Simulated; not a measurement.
**Single-point calculation of TiS**

System: TiS (P6₃/mmc, 4 atoms in the cell).
Method: DFT, PBE, all-electron LAPW, scalar-relativistic, no spin polarisation.

It belongs to a series of runs on one base structure; here: NiAs relaxed under pressure, LAPW. Figures and captions count atoms from 1; the log counts them from 0 in places.

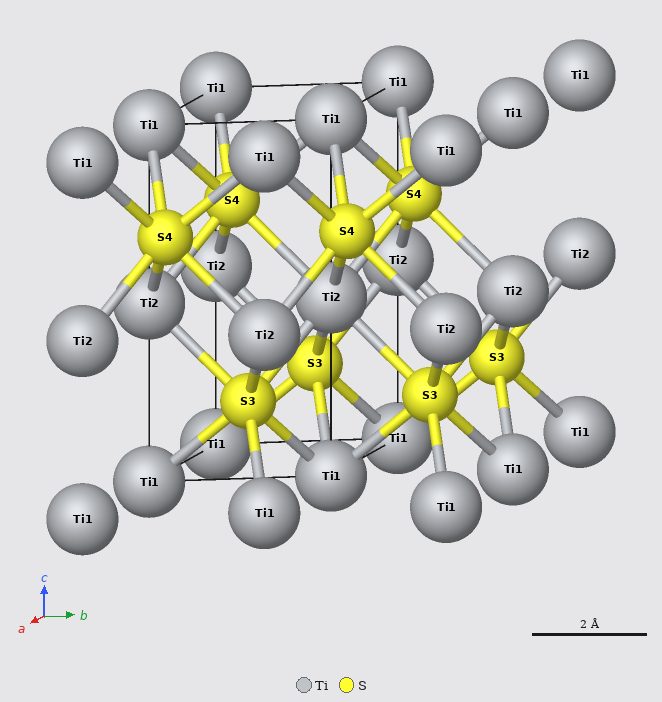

Fig. 1: The structure as given in the input (ball-and-stick view of the cell of the calculation, repeated 2 × 2 × 1, seen slightly off an axis; atoms are numbered from 1 in the order of the input). An atom can appear more than once, as a periodic image. Near neighbours in the periodic cell (some may lie outside the picture): Ti has 6 S at 2.47 Å; S has 6 Ti at 2.47 Å.

## Input file
```yaml
crystal:
  lattice:
    - [3.2446078794, 0.0, 0.0]
    - [-1.6223039397, 2.8099128488, 0.0]
    - [0.0, 0.0, 6.4421580213]
  atoms:
    - { symbol: Ti, position: [0.0, 0.0, 0.0] }
    - { symbol: Ti, position: [0.0, 0.0, 0.5] }
    - { symbol: S, position: [0.3333333333, 0.6666666667, 0.25] }
    - { symbol: S, position: [0.6666666667, 0.3333333333, 0.75] }
kpoints:
  mp_grid: { grid: [11, 11, 6] }
scf:
  occupations: { method: fermi_dirac, width: 0.08 }
hamiltonian:
  xc: pbe
  pseudopotentials: { kind: all_electron, lapw: { basis_error: 0.0005 } }
output:
  forces: true
  stress: true
  eigenvalues: true
  populations: true
```

Run as:
```bash
dft run input.yaml --threads 1 --pin off --max-ram 3584MiB --backend cpu --events-out ev --progress --plain --runs-dir out
```

## The program's output
```
Ti: projections on atomic orbitals take those of the free atom 1s2 2s2 2p6 3s2 3p6 3d2 4s2, of charge +0.00 (hamiltonian.pseudopotentials.projection_atoms)
S: projections on atomic orbitals take those of the free atom 1s2 2s2 2p6 3s2 3p4, of charge +0.00 (hamiltonian.pseudopotentials.projection_atoms)
LAPW: plane waves up to 8.365 Å⁻¹, error target 5.0e-4 eV per atom; small_component_spin mean_spin; S in spheres of 1.101 Å, 14 of its electrons in bands, Dirac shells []; Ti in spheres of 1.370 Å, 12 of its electrons in bands, Dirac shells [] (how accurate: hamiltonian.pseudopotentials.lapw.basis_error, Limitations)
Engine: dft, aarch64-unknown-linux-gnu
Pseudopotentials: kind: all_electron
Pseudopotential: Ti, LAPW, valence charge 12, lapw/all_electron/scalar/gaussian/Ti, Koelling and Harmon's equation, gaussian nucleus
Pseudopotential: S, LAPW, valence charge 14, lapw/all_electron/scalar/gaussian/S, Koelling and Harmon's equation, gaussian nucleus
Functional definition: PBE
  parameter kappa = 0.804
  parameter beta = 0.06672455060314922
  exchange = pbe_x(kappa = kappa, mu = beta*pi^2/3)
  correlation = pbe_c(beta = beta)
Crystal: 4 atoms, lattice volume = 58.734 Å³
Basis set: ecut = 266.6053523121931 eV, 623 PW (Γ), exchange–correlation at level 2
Bands: 32, of which v1, the nominal top of the filled ones, is band 26 counted from 1 (25 counted from 0)
Symmetry: 24 space group operations
Space group: P63/mmc (ITA 194), of the structure as read, at distance tolerance 3.9e-5 Å
k-points: 64 of 726
Non-local potential: Ti, projectors of the file, none
Non-local potential: S, projectors of the file, none
Initial density: superposition of atomic densities (chi_scale 0.1, normalization cell, long waves kept (reshape's long-wave potential 0.00 eV rms))
Initial wavefunctions: plane waves of lowest kinetic energy (no species holds an atomic orbital)
Functional: x = pbe(κ = 0.804, μ = 0.2195149727645171), c = pbe(β = 0.06672455060314922)
iter 1 solved again at ethr=9.23e-4 eV; its pass at ethr=1.00e-1 eV (dr2=4.80e-1 eV) is discarded
SCF iter   1: F=—  HF=-68198.020516 eV  |F-HF|=—  |Δ(HF+E_count)|=         —  Δρ=2.58e-2  dr2=4.82e-1  ethr=9.23e-4  ⟨swp⟩=2.4  Hψ=14260  notcnv=0
preconditioner: auto → Kerker (q_TF=auto, 2.673 Å⁻¹)  [metal: Δε(μ)=0.023 eV  Ē_g=8.123 eV  σ=0.080 eV  W_gap=0.07  n_scr=22 (ndim 8)  ℏωp=21.7 eV  f_vac=0.000  D(μ)=2.45/eV (n_scr^D=22)]
SCF iter   2: F=—  HF=-68197.847875 eV  |F-HF|=—  |Δ(HF+E_count)|=   1.73e-1  Δρ=1.23e-2  dr2=1.02e-1  ethr=9.23e-4  ⟨swp⟩=3.0  Hψ=6645  notcnv=0
SCF iter   3: F=—  HF=-68197.806354 eV  |F-HF|=—  |Δ(HF+E_count)|=   4.15e-2  Δρ=1.08e-2  dr2=8.35e-2  ethr=1.97e-4  ⟨swp⟩=2.8  Hψ=6481  notcnv=0
iter 4 solved again at ethr=8.27e-6 eV; its pass at ethr=1.61e-4 eV (dr2=4.30e-3 eV) is discarded
SCF iter   4: F=—  HF=-68197.796857 eV  |F-HF|=—  |Δ(HF+E_count)|=         —  Δρ=2.36e-3  dr2=4.27e-3  ethr=8.27e-6  ⟨swp⟩=2.0  Hψ=10283  notcnv=0
the basis was enlarged: its passes take 6.5 MiB over the memory plan, 1 of 1 planned eigensolver slots
SCF iter   5: F=—  HF=-68197.797083 eV  |F-HF|=—  |Δ(HF+E_count)|=   2.26e-4  Δρ=8.89e-4  dr2=5.95e-4  ethr=8.22e-6  ⟨swp⟩=2.0  Hψ=6037  notcnv=0
SCF iter   6: F=—  HF=-68197.796934 eV  |F-HF|=—  |Δ(HF+E_count)|=   1.49e-4  Δρ=2.43e-4  dr2=3.07e-5  ethr=1.14e-6  ⟨swp⟩=3.0  Hψ=6253  notcnv=0
SCF iter   7: F=—  HF=-68197.796955 eV  |F-HF|=—  |Δ(HF+E_count)|=   2.11e-5  Δρ=5.75e-5  dr2=2.98e-6  ethr=5.91e-8  ⟨swp⟩=3.0  Hψ=6529  notcnv=0
SCF iter   8: F=—  HF=-68197.796955 eV  |F-HF|=—  |Δ(HF+E_count)|=   4.03e-7  Δρ=2.72e-5  dr2=8.63e-7  ethr=5.74e-9  ⟨swp⟩=2.8  Hψ=6155  notcnv=0
SCF iter   9: F=-68197.796955 eV  HF=-68197.796955 eV  |F-HF|=1.18e-8  |Δ(HF+E_count)|=   3.06e-7  Δρ=3.31e-6  dr2=4.08e-9  ethr=1.66e-9  ⟨swp⟩=2.8  Hψ=6143  notcnv=0
SCF 1 converged in 9 iterations: F = -68197.796955 eV  dr2 = 4.08e-9
SCF converged after 9 iterations
Free energy (F): -68197.796955 eV
Harris-Foulkes:  -68197.796955 eV  (|F-HF|=1.18e-8)
Internal energy: -68197.745239 eV  (E = F + TS)
E sigma→0 (E₀):  -68197.771097 eV
Entropy (-TS):   -0.051716 eV (-12.929 meV/atom)
Fermi energy:    14.801033 eV
--- Per-component energies (eV) ---
  E_band       = -2630.231902
  E_kinetic    = 68741.414608
  E_xc         = -3698.046174
  E_electrostatic = -133241.113673  (all electrons and nuclei)
  E_smearing   = -0.051716  (= −TS)
  E_closure    = 0.000000  (closes the sum)
  E_atoms      = -68170.406983  (free atoms, spherical and without spin; not in F)
  Σ components = -68197.796955   (vs F -68197.796955, Δ=0.00e0)
  Basis errors (estimates in eV, not in F): energy 1.4e-4 per atom: plane waves 1.2e-4 (6.6e-5 summed), levels above the bands 2.8e-16, relativity 5.5e-9, radial functions 2.2e-5, core shells 1.2e-7; eigenvalues (radial functions only) 7.2e-7; not estimated: angular momenta, meshes, grids; target (lapw.basis_error) 5.0e-4; muffin-tin radii S 1.101 Å, Ti 1.370 Å
--- Forces (eV/Å), atoms counted from 1 ---
  atom   1  Ti     0.00000000    -0.00000000    -0.00000000
  atom   2  Ti    -0.00000000     0.00000000     0.00000000
  atom   3  S     -0.00000000    -0.00000000     0.00000000
  atom   4  S      0.00000000     0.00000000     0.00000000
  max |Σ_I F_I| component: 2.63e-31 eV/Å
--- Stress (GPa, compression-positive) ---
        1.814445       0.000000      -0.000000
        0.000000       1.814445      -0.000000
       -0.000000      -0.000000       1.822235
  P = ⅓ Tr σ = 1.8170 GPa (18.170 kbar)
--- Band table (eV; the first three rows and the last of 64) ---
  k-point 0: bands = ["-191.9987", "-191.9987", "-136.7819", "-136.7819", "-136.7665", "-136.7665", "-136.7665", "-136.7665", "-42.4480", "-42.4337", "-18.9078", "-18.7156", "-18.6421", "-18.6421", "-18.6257", "-18.6257", "-1.0938", "0.2052", "6.8604", "11.0668", "11.0668", "11.3742", "12.5607", "13.3010", "13.3010", "14.5106", "14.5106", "14.8044", "14.8044", "16.1936", "16.1936", "16.4959"]
  k-point 1: bands = ["-191.9987", "-191.9987", "-136.7819", "-136.7819", "-136.7665", "-136.7665", "-136.7665", "-136.7665", "-42.4471", "-42.4346", "-18.8952", "-18.7287", "-18.6410", "-18.6410", "-18.6268", "-18.6268", "-1.0225", "0.0951", "7.0885", "10.7263", "11.1486", "11.1486", "12.9143", "12.9143", "13.0996", "14.8633", "14.8633", "14.9268", "14.9268", "16.1572", "16.1572", "16.1880"]
  k-point 2: bands = ["-191.9987", "-191.9987", "-136.7819", "-136.7819", "-136.7665", "-136.7665", "-136.7665", "-136.7665", "-42.4445", "-42.4373", "-18.8604", "-18.7643", "-18.6380", "-18.6380", "-18.6298", "-18.6298", "-0.8194", "-0.1822", "7.7159", "9.6709", "11.3914", "11.3914", "12.3122", "12.3122", "13.9014", "15.0278", "15.0278", "15.3586", "15.3586", "15.5020", "16.3428", "16.3428"]
  k-point 63: bands = ["-191.9987", "-191.9987", "-136.7819", "-136.7819", "-136.7666", "-136.7666", "-136.7665", "-136.7665", "-42.4147", "-42.4147", "-18.8013", "-18.8013", "-18.7612", "-18.7612", "-18.7586", "-18.7586", "1.0330", "1.0330", "8.2398", "8.2398", "9.1424", "9.1424", "9.5534", "9.5534", "14.2950", "14.2950", "16.3221", "16.3221", "16.5116", "16.5116", "16.8287", "16.8287"]
--- Löwdin populations: 4 sites ---
  site symbol       q [e]
     0     Ti     21.5554
     1     Ti     21.5554
     2      S     16.2697
     3      S     16.2697
  spilling = 0.004603 (of n_electrons = 76.000000)
```

## File populations.tsv
```
# site	symbol	l	j	q
# orbitals = lowdin
# n_electrons = 76.000000
# spilling = 0.004603
# projection_atom_Ti: 1s2 2s2 2p6 3s2 3p6 3d2 4s2
# projection_atom_S: 1s2 2s2 2p6 3s2 3p4
0	Ti	0_1S	-	1.999984
0	Ti	0_2S	-	1.999053
0	Ti	0_3S	-	1.973007
0	Ti	0_4S	-	0.480720
0	Ti	1_2P	-	5.999989
0	Ti	1_3P	-	5.995029
0	Ti	2_3D	-	3.107597
1	Ti	0_1S	-	1.999984
1	Ti	0_2S	-	1.999053
1	Ti	0_3S	-	1.973007
1	Ti	0_4S	-	0.480720
1	Ti	1_2P	-	5.999989
1	Ti	1_3P	-	5.995029
1	Ti	2_3D	-	3.107597
2	S	0_1S	-	1.999887
2	S	0_2S	-	1.992043
2	S	0_3S	-	1.665587
2	S	1_2P	-	5.998914
2	S	1_3P	-	4.613290
3	S	0_1S	-	1.999887
3	S	0_2S	-	1.992043
3	S	0_3S	-	1.665587
3	S	1_2P	-	5.998914
3	S	1_3P	-	4.613290
```

## Results in brief

| quantity | value |
| --- | --- |
| outcome | converged |
| space group (tolerance 0.01 Å) | P6₃/mmc (194) |
| electrons in bands (core shells apart) | 52 |
| free energy | −68197.7970 eV |
| Fermi energy | 14.801 eV |
| pressure | 1.82 GPa |
| largest force (length of the vector) | under 0.001 eV/Å |
| hardware | 1 thread of Arm Neoverse V1, 24 GiB of memory available, shared host |
| wall time | 38 s |
| peak memory | 0.54 GiB |
